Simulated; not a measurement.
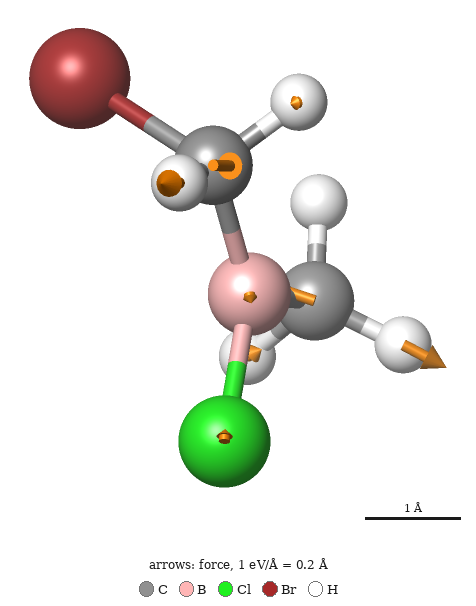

Starting geometry of C$_{2}$H$_{5}$BBrCl (coarse preliminary run) with the computed forces as orange arrows. A ball-and-stick model, seen from a free direction.

The start comes from a force field.

All numbers below come from RKS PBE-D4/def2-SVP.

The input:
```yaml
crystal:
  periodic: [false, false, false]
  atoms:
    - {symbol: C, position_ang: [-0.704300, -0.500100, 1.111500]}
    - {symbol: B, position_ang: [0.481700, 0.141900, 0.302000]}
    - {symbol: Cl, position_ang: [1.925300, 0.746200, 1.224300]}
    - {symbol: C, position_ang: [0.560700, 0.199700, -1.291200]}
    - {symbol: Br, position_ang: [-0.907300, 1.364800, -1.936000]}
    - {symbol: H, position_ang: [-0.415000, -1.302200, 1.708300]}
    - {symbol: H, position_ang: [-1.146700, 0.326700, 1.771300]}
    - {symbol: H, position_ang: [-1.500100, -0.777300, 0.386800]}
    - {symbol: H, position_ang: [1.469500, 0.579900, -1.610000]}
    - {symbol: H, position_ang: [0.319300, -0.830700, -1.664100]}
basis:
  gaussian: {orbitals: def2-SVP}
hamiltonian: {xc: pbe, dispersion: d4}
relax: {f_tol: 0.03, max_steps: 200}
```

Launched with:
```bash
dft run in.yaml --threads 4 --pin off --events-out ev --progress --plain --max-ram 10444MiB
```

Is this structure relaxed? If not, where do the atoms go?

It isn't relaxed: the largest force vector, on C1, is 3.76 eV/Å. The final displacements have little in common with the starting forces (cosine between the two patterns 0.13). The energy falls by 0.315 eV in 11 accepted moves (12 points after the start). The largest force component goes from 3.2 to 0.016 eV/Å. The line search rejected the trial step at point 8 of the run, counted from 0. The forces were under the threshold at step 9 (counted from 0), but the run went on from there. Cl3 moves most after the best rigid fit: 0.45 Å. Largest moves by element: Cl 0.45 Å, Br 0.37 Å, H 0.30 Å, C 0.13 Å, B 0.07 Å. Near-neighbour distances that change, for instance: C1–H6 1.041 → 1.114 Å, C4–H9 1.035 → 1.104 Å, C1–H7 1.147 → 1.108 Å, B2–Cl3 1.817 → 1.778 Å. Among the angles between lasting bonds that change: B2–C4–Br5 108.0° → 97.4°, B2–C4–H10 106.7° → 116.2°, B2–C1–H6 113.6° → 107.7°. Cost: 19 s on 4 threads of Arm Neoverse V1, on a shared host.
